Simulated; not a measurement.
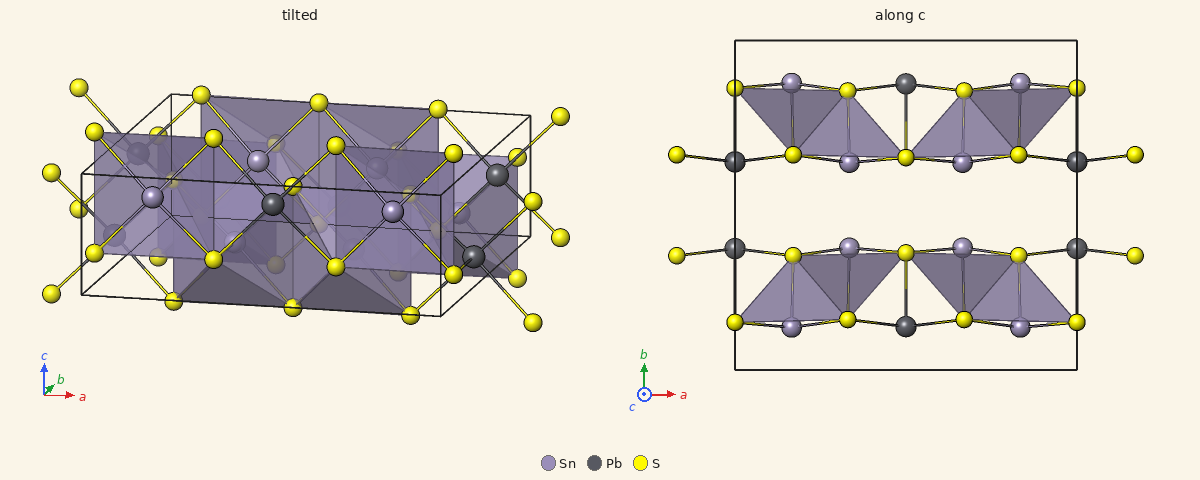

The image is a polyhedral drawing of a crystal, viewed slightly off an axis and along the c axis. The frame is the conventional unit cell; atoms at its boundary are shown with their periodic copies. Some neighbours outside the box are added.

Sn2PbS3, space group Cmcm (No. 63), a = 12.440 Å, b = 11.988 Å, c = 4.175 Å, α = 90.00°, β = 90.00°, γ = 90.00°. The structure was taken from a structure type filled with these elements by a generator (whether the compound takes this form wasn't checked). Earlier steps of the study, as a rule a relaxation of our own, may have changed the cell and positions, so they can lie some per cent off the listed ones. It went into a calculation with the program.

This one geometry was computed with an electronic-structure code (DFT, plane waves, PAW) at three levels of theory: PBE, LDA and r2SCAN.

Which level gives the highest pressure at this volume, and what does that say about its equilibrium volume?

Highest: PBE (0.0 GPa), which points to the largest equilibrium volume. Lowest, with the smallest volume: LDA (-4.4 GPa). Levels within 0.5 GPa of each other can't be told apart.

How does the band gap change with the level of theory?

LDA: a gap of 0.51 eV, indirect; PBE: a gap of 0.62 eV, indirect; r2SCAN: a gap of 0.80 eV, indirect.

Collect the results in a table.

| level | cutoff (eV) | k-mesh of the run's cell | gap (eV) | pressure (GPa) |
| --- | --- | --- | --- | --- |
| PBE | 420 | 4×4×8 | 0.62 | 0.0 |
| LDA | 420 | 4×4×8 | 0.51 | -4.4 |
| r2SCAN | 500 | 4×4×8 | 0.80 | -1.2 |

Gaps are taken on the k-mesh, the band path or extra points of each run.

Wall-clock times with 12 atoms in the input: LDA single point, 8.4 min; PBE single point, 8.6 min; r2SCAN single point, 14 min. They ran on one thread of Intel Xeon at 2.5 GHz (Skylake/Cascade Lake). Launch command: `dft run input.yaml --threads 1 --pin off --max-ram 2560MiB --backend cpu --events-out ev --progress --plain --runs-dir out`. This isn't a like-for-like benchmark. The hosts were shared, so the times are rough. The program was a development build.
